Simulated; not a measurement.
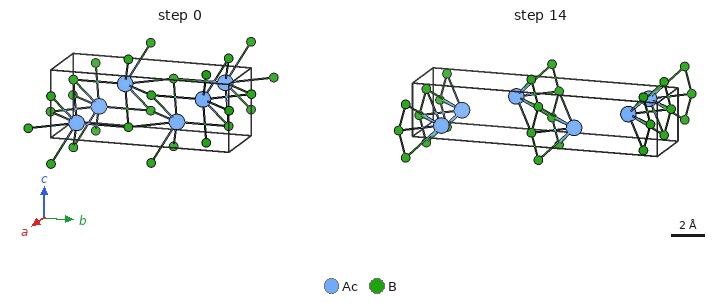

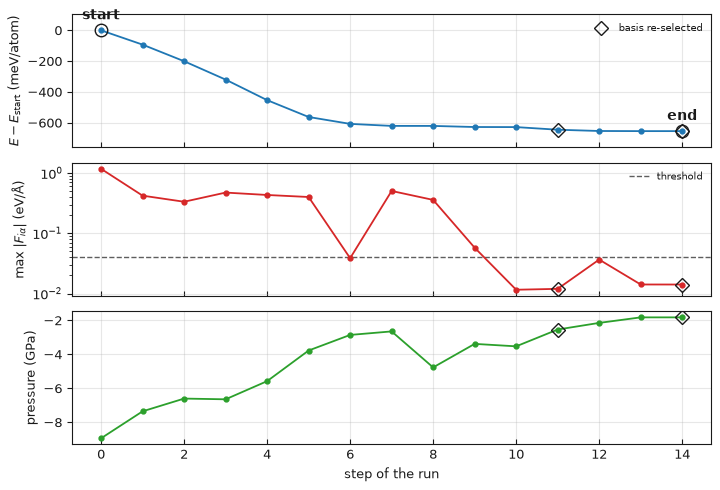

First and last geometry of a relaxation of solid AcB (built on the CrB type) (coarse preliminary run), with the history of the run. The picture is a ball-and-stick view of the conventional cell (2 times the calculation's cell), seen slightly off an axis. Lengths and directions refer to the drawn axes.

Computed with DFT PBE, scalar-relativistic, plane waves, PAW. (plane-wave cutoff 600 eV; k-point mesh 6 × 6 × 4; occupations gaussian; smearing width 0.05 eV; no spin polarisation; cell relaxed at fixed volume; force threshold 0.04 eV/Å; at most 40 steps)

Q: Did the run converge, and what did it change?

A: It converged. The largest moves relative to the cell, 0.78 Å, are those of B atoms. Largest moves by element: B 0.78 Å, Ac 0.43 Å. The drawn cell changes at constant volume: a 4.318 → 3.989 Å (−7.6 %), b 11.410 → 15.685 Å (+37.5 %), c 4.255 → 3.351 Å (−21.2 %). Near-neighbour distances that change, for instance: Ac–B 3.318 → 5.768 Å, Ac–Ac 4.255 → 3.351 Å, B–B 2.580 → 1.735 Å, Ac–B 3.219 → 2.877 Å. Bonds break: Ac–B (3.32 → 5.77 Å). Among the angles between lasting bonds that change: B–Ac–B 146.0° → 116.2°, Ac–B–Ac 146.0° → 116.2°, Ac–B–Ac 84.3° → 66.2°. The space group stays Cmcm (No. 63). After 12 accepted moves (14 points after the start) the energy has fallen by 654 meV per atom. Largest force component: 1.2 eV/Å at the start, 0.014 eV/Å at the end. Pressure: −8.94 GPa at the start and −1.82 GPa at the end. At 2 points the geometry stayed and the basis and grid were re-selected for the new cell (energy shift of 17.0 meV per atom at most each time).

| step | E − E(0), meV/atom | largest force component, eV/Å | pressure, GPa | note |
| --- | --- | --- | --- | --- |
| 0 | 0.00 | 1.1794 | -8.94 |  |
| 1 | -92.67 | 0.4226 | -7.35 |  |
| 2 | -200.34 | 0.3348 | -6.60 |  |
| 3 | -319.56 | 0.4755 | -6.64 |  |
| 4 | -452.86 | 0.4338 | -5.57 |  |
| 5 | -562.24 | 0.4016 | -3.77 |  |
| 6 | -606.94 | 0.0387 | -2.85 |  |
| 7 | -620.09 | 0.5058 | -2.65 |  |
| 8 | -620.22 | 0.3594 | -4.77 |  |
| 9 | -627.28 | 0.0578 | -3.38 |  |
| 10 | -627.84 | 0.0116 | -3.52 |  |
| 11 | -644.85 | 0.0120 | -2.53 | same geometry, new basis |
| 12 | -653.12 | 0.0367 | -2.14 |  |
| 13 | -653.92 | 0.0142 | -1.82 |  |
| 14 | -653.92 | 0.0141 | -1.82 | same geometry, new basis |

The PBE fixed-volume relaxation behind this (4 atoms in its input) took 5.8 min (wall time) on 2 threads (processor not recorded). The program was a development build.
